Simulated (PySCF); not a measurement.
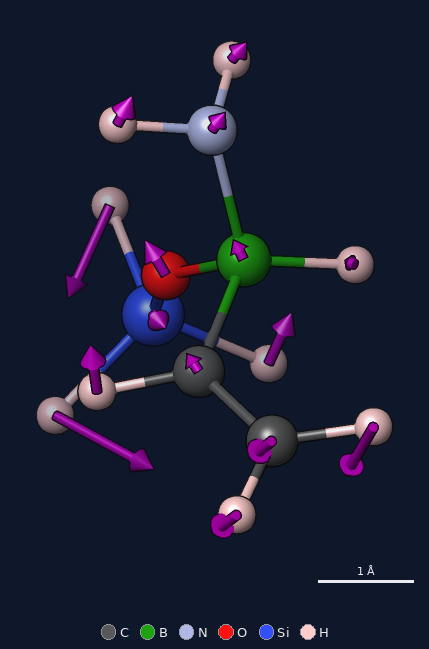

This is a relaxation of C₂H₉BNOSi (charge −1). The starting structure is drawn; purple arrows show the displacements, at their true length. The two geometries are superimposed by the best rigid fit.

Style: ball-and-stick. Shown from a free direction.

The start comes from GFN2-xTB.

The calculation used PBE0-D3(BJ)/def2-SVP geometry optimisation, gas phase in PySCF. 

Question: Describe the change and its energy.

Answer: The atom that moves furthest after the best rigid fit is an H atom (1.37 Å). Largest moves by element: H 1.37 Å, C 0.59 Å, O 0.45 Å, Si 0.33 Å, N 0.27 Å, B 0.25 Å. Near-neighbour distances that change, for instance: O–Si 1.551 → 1.620 Å, B–H 1.209 → 1.257 Å, H–Si 1.484 → 1.511 Å, C–H 1.081 → 1.099 Å. Among the angles between lasting bonds that change: B–O–Si 151.5° → 123.0°, O–Si–H 111.2° → 116.1°, C–B–H 113.8° → 109.7°. Among other motions, groups turn about O–Si by about 55°, B–C by about 25°. After 18 geometry steps the energy has fallen by 24.0 kJ/mol.

Limits of the set-up: the basis has no diffuse functions, which an anion needs.

The PBE0-D3(BJ)/def2-SVP geometry optimisation behind this (15 atoms in its input) took 5.8 min (wall time) on one thread (processor not recorded).
